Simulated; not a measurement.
## Molecular dynamics of ZrH3SOF3 (part 1 of 3)

- system: ZrH3SOF3
- method: RHF/def2-SVP

It belongs to a series of runs on one base structure; here: dynamics from the highest image of the converged band. Figures and captions count atoms from 1; the log counts them from 0 in places.

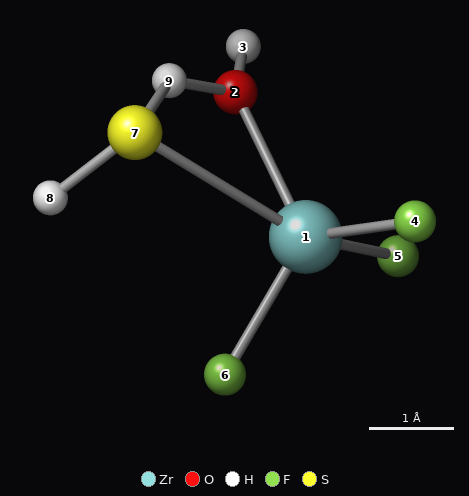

Fig. 1: The starting structure (ball-and-stick view, seen at a tilt; atoms are numbered from 1 in the order of the input). Sticks mark near contacts. Bond lengths as drawn: F–Zr 1.90 to 1.91 Å, H–O 0.95 to 1.24 Å, H–S 1.34 to 1.61 Å, O–Zr 2.10 Å and S–Zr 2.83 Å.

## Input
```yaml
crystal:
  periodic: [false, false, false]
  atoms:
    - { symbol: Zr, position_ang: [0.149293, -0.255098, -0.062667] }
    - { symbol: O, position_ang: [-0.069146, -0.272898, 2.025095] }
    - { symbol: H, position_ang: [-0.466147, 0.242136, 2.714899] }
    - { symbol: F, position_ang: [1.767656, 0.392736, -0.817686] }
    - { symbol: F, position_ang: [-0.960555, 1.293071, -0.168516] }
    - { symbol: F, position_ang: [-0.837427, -1.470489, -1.145283] }
    - { symbol: S, position_ang: [1.421074, -2.402213, 1.275107] }
    - { symbol: H, position_ang: [0.44862, -3.302738, 1.095584] }
    - { symbol: H, position_ang: [0.585131, -1.325108, 2.125068] }
basis:
  gaussian: { orbitals: def2-SVP }
hamiltonian:
  xc: hf
md:
  timestep: 0.5
  n_steps: 200
  ensemble: nve
  temperature: 100.0
  initial_velocities: maxwell_boltzmann
  seed: 4009
```

Hardware: 2 threads of Arm Neoverse V1, 24 GiB of memory available, shared host.

Command:
```bash
dft run input.yaml --threads 2 --pin off --max-ram 3072MiB --backend cpu --events-out ev --progress --plain --runs-dir out
```

## Output
```
Engine: dft, aarch64-unknown-linux-gnu
Functional definition: HF
  exchange = exact_x
  correlation = 0
1243 factors; integrals over basis functions are off by at most 2.6e-4 eV
mean field evaluation 1: about -22275.3761 eV, gradient 6.0e1 eV
mean field evaluation 2: about -22275.4924 eV, gradient 6.0e1 eV
mean field evaluation 4: about -22282.0286 eV, gradient 2.6e0 eV
mean field evaluation 8: about -22282.0888 eV, gradient 1.1e-1 eV
mean field -22282.08883750 eV, -818.8516614357 hartree, gradient 2.4e-5 eV, S^2 0.000000; 0 other end points of the search recorded, 0 dependent functions left out
the calculation of the forces begins
reference -22282.08883750 eV, -818.8516614357 hartree; 33, 33 occupied and 87, 87 virtual orbitals, 1243 factors
md step     0: t =     0.00 fs  T =   100.0 K  F+E_penalty+E_count = -22282.08883750 eV  E_kin = 0.090482 eV  conserved = -22281.99835550 eV  (38 SCF iters)
these checks for a lower state are left out or cut short: starts, cluster_reference, orbital_swaps, neighbouring_geometries, increment
1243 factors; integrals over basis functions are off by at most 2.6e-4 eV
mean field evaluation 16: about -22281.8629 eV, gradient 4.7e-3 eV
mean field -22282.08814305 eV, -818.8516359154 hartree, gradient 1.2e-5 eV, S^2 0.000000; 0 other end points of the search recorded, 0 dependent functions left out
the calculation of the forces begins
reference -22282.08814305 eV, -818.8516359154 hartree; 33, 33 occupied and 87, 87 virtual orbitals, 1243 factors
md step     1: t =     0.50 fs  T =    99.2 K  F+E_penalty+E_count = -22282.08814305 eV  E_kin = 0.089796 eV  conserved = -22281.99834741 eV  (39 SCF iters)
[... from here on the SCF iterations and repeated set-up lines of each step are left out, up to the last step ...]
md step     2: t =     1.00 fs  T =    97.1 K  F+E_penalty+E_count = -22282.08619810 eV  E_kin = 0.087875 eV  conserved = -22281.99832317 eV  (39 SCF iters)
md step     3: t =     1.50 fs  T =    94.1 K  F+E_penalty+E_count = -22282.08339052 eV  E_kin = 0.085103 eV  conserved = -22281.99828772 eV  (39 SCF iters)
md step     4: t =     2.00 fs  T =    90.7 K  F+E_penalty+E_count = -22282.08028674 eV  E_kin = 0.082039 eV  conserved = -22281.99824743 eV  (39 SCF iters)
md step     5: t =     2.50 fs  T =    87.7 K  F+E_penalty+E_count = -22282.07753185 eV  E_kin = 0.079324 eV  conserved = -22281.99820815 eV  (40 SCF iters)
md step     6: t =     3.00 fs  T =    85.7 K  F+E_penalty+E_count = -22282.07575673 eV  E_kin = 0.077583 eV  conserved = -22281.99817412 eV  (39 SCF iters)
md step     7: t =     3.50 fs  T =    85.5 K  F+E_penalty+E_count = -22282.07551066 eV  E_kin = 0.077363 eV  conserved = -22281.99814746 eV  (39 SCF iters)
md step     8: t =     4.00 fs  T =    87.4 K  F+E_penalty+E_count = -22282.07722914 eV  E_kin = 0.079101 eV  conserved = -22281.99812820 eV  (39 SCF iters)
md step     9: t =     4.50 fs  T =    91.9 K  F+E_penalty+E_count = -22282.08123647 eV  E_kin = 0.083122 eV  conserved = -22281.99811491 eV  (39 SCF iters)
md step    10: t =     5.00 fs  T =    99.1 K  F+E_penalty+E_count = -22282.08777288 eV  E_kin = 0.089667 eV  conserved = -22281.99810591 eV  (39 SCF iters)
md step    11: t =     5.50 fs  T =   109.3 K  F+E_penalty+E_count = -22282.09702765 eV  E_kin = 0.098926 eV  conserved = -22281.99810183 eV  (39 SCF iters)
md step    12: t =     6.00 fs  T =   122.7 K  F+E_penalty+E_count = -22282.10914627 eV  E_kin = 0.111039 eV  conserved = -22281.99810726 eV  (40 SCF iters)
md step    13: t =     6.50 fs  T =   139.3 K  F+E_penalty+E_count = -22282.12417637 eV  E_kin = 0.126043 eV  conserved = -22281.99813338 eV  (39 SCF iters)
md step    14: t =     7.00 fs  T =   158.8 K  F+E_penalty+E_count = -22282.14191633 eV  E_kin = 0.143717 eV  conserved = -22281.99819932 eV  (40 SCF iters)
md step    15: t =     7.50 fs  T =   180.5 K  F+E_penalty+E_count = -22282.16165850 eV  E_kin = 0.163332 eV  conserved = -22281.99832669 eV  (39 SCF iters)
md step    16: t =     8.00 fs  T =   202.7 K  F+E_penalty+E_count = -22282.18190574 eV  E_kin = 0.183381 eV  conserved = -22281.99852508 eV  (39 SCF iters)
md step    17: t =     8.50 fs  T =   222.7 K  F+E_penalty+E_count = -22282.20027793 eV  E_kin = 0.201511 eV  conserved = -22281.99876663 eV  (39 SCF iters)
md step    18: t =     9.00 fs  T =   237.6 K  F+E_penalty+E_count = -22282.21396586 eV  E_kin = 0.215003 eV  conserved = -22281.99896332 eV  (39 SCF iters)
md step    19: t =     9.50 fs  T =   245.4 K  F+E_penalty+E_count = -22282.22101379 eV  E_kin = 0.222030 eV  conserved = -22281.99898362 eV  (64 SCF iters)
md step    20: t =    10.00 fs  T =   246.9 K  F+E_penalty+E_count = -22282.22211236 eV  E_kin = 0.223365 eV  conserved = -22281.99874704 eV  (40 SCF iters)
md step    21: t =    10.50 fs  T =   246.6 K  F+E_penalty+E_count = -22282.22151429 eV  E_kin = 0.223155 eV  conserved = -22281.99835925 eV  (39 SCF iters)
md step    22: t =    11.00 fs  T =   251.0 K  F+E_penalty+E_count = -22282.22527112 eV  E_kin = 0.227149 eV  conserved = -22281.99812251 eV  (39 SCF iters)
md step    23: t =    11.50 fs  T =   263.7 K  F+E_penalty+E_count = -22282.23687317 eV  E_kin = 0.238578 eV  conserved = -22281.99829531 eV  (40 SCF iters)
md step    24: t =    12.00 fs  T =   281.7 K  F+E_penalty+E_count = -22282.25370983 eV  E_kin = 0.254898 eV  conserved = -22281.99881154 eV  (39 SCF iters)
md step    25: t =    12.50 fs  T =   297.1 K  F+E_penalty+E_count = -22282.26813089 eV  E_kin = 0.268812 eV  conserved = -22281.99931881 eV  (40 SCF iters)
md step    26: t =    13.00 fs  T =   301.8 K  F+E_penalty+E_count = -22282.27254378 eV  E_kin = 0.273046 eV  conserved = -22281.99949758 eV  (39 SCF iters)
md step    27: t =    13.50 fs  T =   292.7 K  F+E_penalty+E_count = -22282.26415608 eV  E_kin = 0.264878 eV  conserved = -22281.99927849 eV  (40 SCF iters)
md step    28: t =    14.00 fs  T =   273.4 K  F+E_penalty+E_count = -22282.24618272 eV  E_kin = 0.247382 eV  conserved = -22281.99880082 eV  (39 SCF iters)
md step    29: t =    14.50 fs  T =   251.6 K  F+E_penalty+E_count = -22282.22591213 eV  E_kin = 0.227649 eV  conserved = -22281.99826277 eV  (39 SCF iters)
md step    30: t =    15.00 fs  T =   236.4 K  F+E_penalty+E_count = -22282.21172596 eV  E_kin = 0.213905 eV  conserved = -22281.99782091 eV  (39 SCF iters)
md step    31: t =    15.50 fs  T =   235.4 K  F+E_penalty+E_count = -22282.21059902 eV  E_kin = 0.213027 eV  conserved = -22281.99757171 eV  (39 SCF iters)
md step    32: t =    16.00 fs  T =   253.0 K  F+E_penalty+E_count = -22282.22648349 eV  E_kin = 0.228914 eV  conserved = -22281.99756912 eV  (39 SCF iters)
md step    33: t =    16.50 fs  T =   289.1 K  F+E_penalty+E_count = -22282.25940024 eV  E_kin = 0.261561 eV  conserved = -22281.99783949 eV  (39 SCF iters)
md step    34: t =    17.00 fs  T =   338.9 K  F+E_penalty+E_count = -22282.30505424 eV  E_kin = 0.306680 eV  conserved = -22281.99837429 eV  (39 SCF iters)
md step    35: t =    17.50 fs  T =   393.5 K  F+E_penalty+E_count = -22282.35511026 eV  E_kin = 0.356018 eV  conserved = -22281.99909242 eV  (39 SCF iters)
md step    36: t =    18.00 fs  T =   440.9 K  F+E_penalty+E_count = -22282.39867843 eV  E_kin = 0.398890 eV  conserved = -22281.99978826 eV  (40 SCF iters)
md step    37: t =    18.50 fs  T =   470.3 K  F+E_penalty+E_count = -22282.42568944 eV  E_kin = 0.425564 eV  conserved = -22282.00012538 eV  (39 SCF iters)
md step    38: t =    19.00 fs  T =   477.7 K  F+E_penalty+E_count = -22282.43200082 eV  E_kin = 0.432208 eV  conserved = -22281.99979275 eV  (39 SCF iters)
md step    39: t =    19.50 fs  T =   469.5 K  F+E_penalty+E_count = -22282.42368138 eV  E_kin = 0.424837 eV  conserved = -22281.99884456 eV  (40 SCF iters)
md step    40: t =    20.00 fs  T =   461.6 K  F+E_penalty+E_count = -22282.41558660 eV  E_kin = 0.417680 eV  conserved = -22281.99790708 eV  (40 SCF iters)
md step    41: t =    20.50 fs  T =   468.7 K  F+E_penalty+E_count = -22282.42184350 eV  E_kin = 0.424092 eV  conserved = -22281.99775116 eV  (40 SCF iters)
md step    42: t =    21.00 fs  T =   493.2 K  F+E_penalty+E_count = -22282.44473904 eV  E_kin = 0.446248 eV  conserved = -22281.99849059 eV  (40 SCF iters)
md step    43: t =    21.50 fs  T =   523.4 K  F+E_penalty+E_count = -22282.47307982 eV  E_kin = 0.473612 eV  conserved = -22281.99946769 eV  (39 SCF iters)
md step    44: t =    22.00 fs  T =   543.3 K  F+E_penalty+E_count = -22282.49158849 eV  E_kin = 0.491602 eV  conserved = -22281.99998627 eV  (40 SCF iters)
md step    45: t =    22.50 fs  T =   543.2 K  F+E_penalty+E_count = -22282.49133480 eV  E_kin = 0.491471 eV  conserved = -22281.99986406 eV  (40 SCF iters)
md step    46: t =    23.00 fs  T =   523.6 K  F+E_penalty+E_count = -22282.47306267 eV  E_kin = 0.473733 eV  conserved = -22281.99932944 eV  (40 SCF iters)
md step    47: t =    23.50 fs  T =   492.4 K  F+E_penalty+E_count = -22282.44424912 eV  E_kin = 0.445563 eV  conserved = -22281.99868623 eV  (40 SCF iters)
md step    48: t =    24.00 fs  T =   460.2 K  F+E_penalty+E_count = -22282.41456526 eV  E_kin = 0.416431 eV  conserved = -22281.99813440 eV  (40 SCF iters)
md step    49: t =    24.50 fs  T =   436.4 K  F+E_penalty+E_count = -22282.39260702 eV  E_kin = 0.394843 eV  conserved = -22281.99776431 eV  (40 SCF iters)
md step    50: t =    25.00 fs  T =   427.3 K  F+E_penalty+E_count = -22282.38424420 eV  E_kin = 0.386632 eV  conserved = -22281.99761186 eV  (39 SCF iters)
md step    51: t =    25.50 fs  T =   435.7 K  F+E_penalty+E_count = -22282.39188931 eV  E_kin = 0.394187 eV  conserved = -22281.99770241 eV  (39 SCF iters)
md step    52: t =    26.00 fs  T =   459.8 K  F+E_penalty+E_count = -22282.41407315 eV  E_kin = 0.416017 eV  conserved = -22281.99805628 eV  (65 SCF iters)
md step    53: t =    26.50 fs  T =   493.6 K  F+E_penalty+E_count = -22282.44525817 eV  E_kin = 0.446609 eV  conserved = -22281.99864926 eV  (40 SCF iters)
md step    54: t =    27.00 fs  T =   527.3 K  F+E_penalty+E_count = -22282.47648061 eV  E_kin = 0.477146 eV  conserved = -22281.99933498 eV  (40 SCF iters)
md step    55: t =    27.50 fs  T =   550.5 K  F+E_penalty+E_count = -22282.49790167 eV  E_kin = 0.498117 eV  conserved = -22281.99978512 eV  (39 SCF iters)
md step    56: t =    28.00 fs  T =   557.4 K  F+E_penalty+E_count = -22282.50389826 eV  E_kin = 0.504306 eV  conserved = -22281.99959238 eV  (40 SCF iters)
md step    57: t =    28.50 fs  T =   552.7 K  F+E_penalty+E_count = -22282.49879161 eV  E_kin = 0.500131 eV  conserved = -22281.99866047 eV  (40 SCF iters)
md step    58: t =    29.00 fs  T =   552.4 K  F+E_penalty+E_count = -22282.49743668 eV  E_kin = 0.499824 eV  conserved = -22281.99761243 eV  (40 SCF iters)
md step    59: t =    29.50 fs  T =   572.6 K  F+E_penalty+E_count = -22282.51553657 eV  E_kin = 0.518078 eV  conserved = -22281.99745824 eV  (40 SCF iters)
md step    60: t =    30.00 fs  T =   615.3 K  F+E_penalty+E_count = -22282.55522124 eV  E_kin = 0.556730 eV  conserved = -22281.99849153 eV  (40 SCF iters)
md step    61: t =    30.50 fs  T =   664.4 K  F+E_penalty+E_count = -22282.60108867 eV  E_kin = 0.601203 eV  conserved = -22281.99988578 eV  (40 SCF iters)
md step    62: t =    31.00 fs  T =   697.8 K  F+E_penalty+E_count = -22282.63200457 eV  E_kin = 0.631366 eV  conserved = -22282.00063888 eV  (40 SCF iters)
md step    63: t =    31.50 fs  T =   702.2 K  F+E_penalty+E_count = -22282.63586707 eV  E_kin = 0.635406 eV  conserved = -22282.00046115 eV  (40 SCF iters)
md step    64: t =    32.00 fs  T =   679.6 K  F+E_penalty+E_count = -22282.61459330 eV  E_kin = 0.614909 eV  conserved = -22281.99968431 eV  (40 SCF iters)
md step    65: t =    32.50 fs  T =   642.1 K  F+E_penalty+E_count = -22282.57971680 eV  E_kin = 0.580945 eV  conserved = -22281.99877145 eV  (40 SCF iters)
md step    66: t =    33.00 fs  T =   604.9 K  F+E_penalty+E_count = -22282.54537777 eV  E_kin = 0.547328 eV  conserved = -22281.99804940 eV  (40 SCF iters)
md step    67: t =    33.50 fs  T =   580.6 K  F+E_penalty+E_count = -22282.52299943 eV  E_kin = 0.525309 eV  conserved = -22281.99769076 eV  (40 SCF iters)
md step    68: t =    34.00 fs  T =   575.3 K  F+E_penalty+E_count = -22282.51829899 eV  E_kin = 0.520526 eV  conserved = -22281.99777265 eV  (40 SCF iters)
md step    69: t =    34.50 fs  T =   587.6 K  F+E_penalty+E_count = -22282.52997207 eV  E_kin = 0.531676 eV  conserved = -22281.99829640 eV  (40 SCF iters)
md step    70: t =    35.00 fs  T =   608.6 K  F+E_penalty+E_count = -22282.54981741 eV  E_kin = 0.550675 eV  conserved = -22281.99914200 eV  (40 SCF iters)
md step    71: t =    35.50 fs  T =   624.4 K  F+E_penalty+E_count = -22282.56497561 eV  E_kin = 0.564994 eV  conserved = -22281.99998112 eV  (40 SCF iters)
md step    72: t =    36.00 fs  T =   622.4 K  F+E_penalty+E_count = -22282.56339214 eV  E_kin = 0.563124 eV  conserved = -22282.00026799 eV  (40 SCF iters)
md step    73: t =    36.50 fs  T =   599.7 K  F+E_penalty+E_count = -22282.54217270 eV  E_kin = 0.542646 eV  conserved = -22281.99952633 eV  (40 SCF iters)
md step    74: t =    37.00 fs  T =   570.3 K  F+E_penalty+E_count = -22282.51402981 eV  E_kin = 0.516049 eV  conserved = -22281.99798121 eV  (40 SCF iters)
md step    75: t =    37.50 fs  T =   559.2 K  F+E_penalty+E_count = -22282.50283907 eV  E_kin = 0.506007 eV  conserved = -22281.99683247 eV  (40 SCF iters)
md step    76: t =    38.00 fs  T =   584.1 K  F+E_penalty+E_count = -22282.52569450 eV  E_kin = 0.528470 eV  conserved = -22281.99722441 eV  (40 SCF iters)
md step    77: t =    38.50 fs  T =   638.6 K  F+E_penalty+E_count = -22282.57667357 eV  E_kin = 0.577814 eV  conserved = -22281.99885930 eV  (40 SCF iters)
md step    78: t =    39.00 fs  T =   697.0 K  F+E_penalty+E_count = -22282.63106772 eV  E_kin = 0.630701 eV  conserved = -22282.00036676 eV  (40 SCF iters)
md step    79: t =    39.50 fs  T =   734.2 K  F+E_penalty+E_count = -22282.66511030 eV  E_kin = 0.664279 eV  conserved = -22282.00083159 eV  (40 SCF iters)
md step    80: t =    40.00 fs  T =   740.3 K  F+E_penalty+E_count = -22282.67015561 eV  E_kin = 0.669821 eV  conserved = -22282.00033480 eV  (40 SCF iters)
md step    81: t =    40.50 fs  T =   721.8 K  F+E_penalty+E_count = -22282.65254472 eV  E_kin = 0.653124 eV  conserved = -22281.99942046 eV  (40 SCF iters)
md step    82: t =    41.00 fs  T =   693.3 K  F+E_penalty+E_count = -22282.62583248 eV  E_kin = 0.627272 eV  conserved = -22281.99856017 eV  (40 SCF iters)
md step    83: t =    41.50 fs  T =   669.0 K  F+E_penalty+E_count = -22282.60334700 eV  E_kin = 0.605336 eV  conserved = -22281.99801063 eV  (39 SCF iters)
md step    84: t =    42.00 fs  T =   658.6 K  F+E_penalty+E_count = -22282.59377749 eV  E_kin = 0.595898 eV  conserved = -22281.99787942 eV  (40 SCF iters)
md step    85: t =    42.50 fs  T =   664.2 K  F+E_penalty+E_count = -22282.59919383 eV  E_kin = 0.600999 eV  conserved = -22281.99819451 eV  (65 SCF iters)
md step    86: t =    43.00 fs  T =   680.4 K  F+E_penalty+E_count = -22282.61457801 eV  E_kin = 0.615675 eV  conserved = -22281.99890341 eV  (39 SCF iters)
md step    87: t =    43.50 fs  T =   695.3 K  F+E_penalty+E_count = -22282.62889978 eV  E_kin = 0.629100 eV  conserved = -22281.99979962 eV  (40 SCF iters)
md step    88: t =    44.00 fs  T =   694.4 K  F+E_penalty+E_count = -22282.62874825 eV  E_kin = 0.628304 eV  conserved = -22282.00044411 eV  (40 SCF iters)
md step    89: t =    44.50 fs  T =   668.8 K  F+E_penalty+E_count = -22282.60537022 eV  E_kin = 0.605108 eV  conserved = -22282.00026258 eV  (40 SCF iters)
md step    90: t =    45.00 fs  T =   623.4 K  F+E_penalty+E_count = -22282.56307935 eV  E_kin = 0.564053 eV  conserved = -22281.99902660 eV  (40 SCF iters)
md step    91: t =    45.50 fs  T =   579.4 K  F+E_penalty+E_count = -22282.52167761 eV  E_kin = 0.524228 eV  conserved = -22281.99744964 eV  (40 SCF iters)
md step    92: t =    46.00 fs  T =   561.7 K  F+E_penalty+E_count = -22282.50511027 eV  E_kin = 0.508240 eV  conserved = -22281.99686985 eV  (40 SCF iters)
md step    93: t =    46.50 fs  T =   579.4 K  F+E_penalty+E_count = -22282.52207919 eV  E_kin = 0.524279 eV  conserved = -22281.99779980 eV  (40 SCF iters)
md step    94: t =    47.00 fs  T =   618.3 K  F+E_penalty+E_count = -22282.55878220 eV  E_kin = 0.559479 eV  conserved = -22281.99930329 eV  (40 SCF iters)
md step    95: t =    47.50 fs  T =   654.2 K  F+E_penalty+E_count = -22282.59211542 eV  E_kin = 0.591919 eV  conserved = -22282.00019686 eV  (40 SCF iters)
md step    96: t =    48.00 fs  T =   670.9 K  F+E_penalty+E_count = -22282.60720990 eV  E_kin = 0.607055 eV  conserved = -22282.00015536 eV  (40 SCF iters)
md step    97: t =    48.50 fs  T =   667.3 K  F+E_penalty+E_count = -22282.60331286 eV  E_kin = 0.603780 eV  conserved = -22281.99953312 eV  (40 SCF iters)
md step    98: t =    49.00 fs  T =   652.6 K  F+E_penalty+E_count = -22282.58923718 eV  E_kin = 0.590464 eV  conserved = -22281.99877330 eV  (40 SCF iters)
md step    99: t =    49.50 fs  T =   639.3 K  F+E_penalty+E_count = -22282.57660736 eV  E_kin = 0.578445 eV  conserved = -22281.99816251 eV  (40 SCF iters)
md step   100: t =    50.00 fs  T =   637.9 K  F+E_penalty+E_count = -22282.57504216 eV  E_kin = 0.577177 eV  conserved = -22281.99786524 eV  (40 SCF iters)
md step   101: t =    50.50 fs  T =   653.5 K  F+E_penalty+E_count = -22282.58924737 eV  E_kin = 0.591262 eV  conserved = -22281.99798579 eV  (40 SCF iters)
md step   102: t =    51.00 fs  T =   683.8 K  F+E_penalty+E_count = -22282.61726496 eV  E_kin = 0.618704 eV  conserved = -22281.99856069 eV  (40 SCF iters)
md step   103: t =    51.50 fs  T =   719.0 K  F+E_penalty+E_count = -22282.65006072 eV  E_kin = 0.650545 eV  conserved = -22281.99951550 eV  (40 SCF iters)
md step   104: t =    52.00 fs  T =   743.7 K  F+E_penalty+E_count = -22282.67334400 eV  E_kin = 0.672891 eV  conserved = -22282.00045281 eV  (40 SCF iters)
md step   105: t =    52.50 fs  T =   743.1 K  F+E_penalty+E_count = -22282.67326074 eV  E_kin = 0.672412 eV  conserved = -22282.00084858 eV  (40 SCF iters)
md step   106: t =    53.00 fs  T =   712.2 K  F+E_penalty+E_count = -22282.64470306 eV  E_kin = 0.644457 eV  conserved = -22282.00024601 eV  (40 SCF iters)
md step   107: t =    53.50 fs  T =   661.8 K  F+E_penalty+E_count = -22282.59764544 eV  E_kin = 0.598788 eV  conserved = -22281.99885748 eV  (40 SCF iters)
```

Timing: the run behind this (9 atoms in its input) needed 7 min (wall time) on 2 threads of Arm Neoverse V1. The machine was shared, so the time is rough. The program was a development build.
